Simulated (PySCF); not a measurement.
```xyz
18

B     2.4463    0.0808   -0.3119
C     1.7917    0.8072    0.9141
B     0.6761   -0.1794    1.4229
Si   -1.1290   -0.1772    0.6452
C    -1.4881    1.3201   -0.4898
C    -1.3707   -1.7408   -0.4369
H     3.4031   -0.5778   -0.1718
H     1.9701    0.1797   -1.3762
H     2.5323    0.9990    1.6899
H     1.3503    1.7489    0.5879
H     0.9859   -0.9612    2.2436
H    -2.2433   -0.1960    1.6271
H    -1.4609    2.2537    0.0655
H    -2.4670    1.2486   -0.9542
H    -0.7536    1.3927   -1.2875
H    -1.2988   -2.6434    0.1627
H    -0.6120   -1.8024   -1.2129
H    -2.3410   -1.7460   -0.9236
```

Geometry: GFN2-xTB.

Theory: CAM-B3LYP/def2-SVPD, SCF density, gas phase (PySCF).

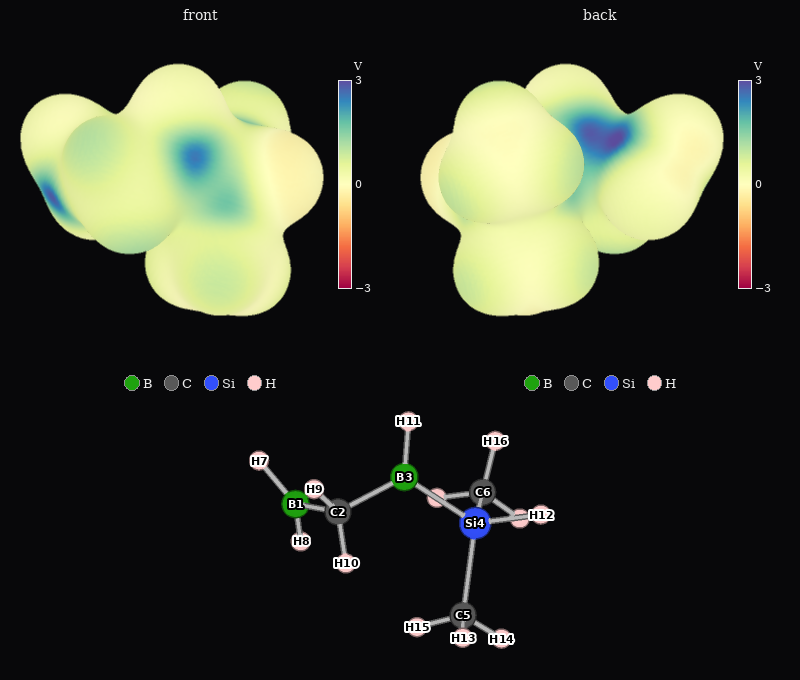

C3H12B2Si (SMILES BCB[SiH](C)C). The molecular electrostatic potential painted on the density surface at 0.004 e/bohr³, seen from the front and from behind; red is negative and blue positive. The bare structure is drawn below in the same view.

### Where is the surface potential most negative and most positive?

The most negative region (about −0.2 V) lies over H12, the most positive (about +2.8 V) over B1 and B3.

### How polar is the molecule by this calculation?

Its dipole moment is 0.73 D.

The TDDFT CAM-B3LYP/def2-SVPD run behind this (18 atoms in its input) needed 55 s on one thread of Arm Neoverse V2, with a peak memory of 1 GiB. The host was shared, so the time is rough.
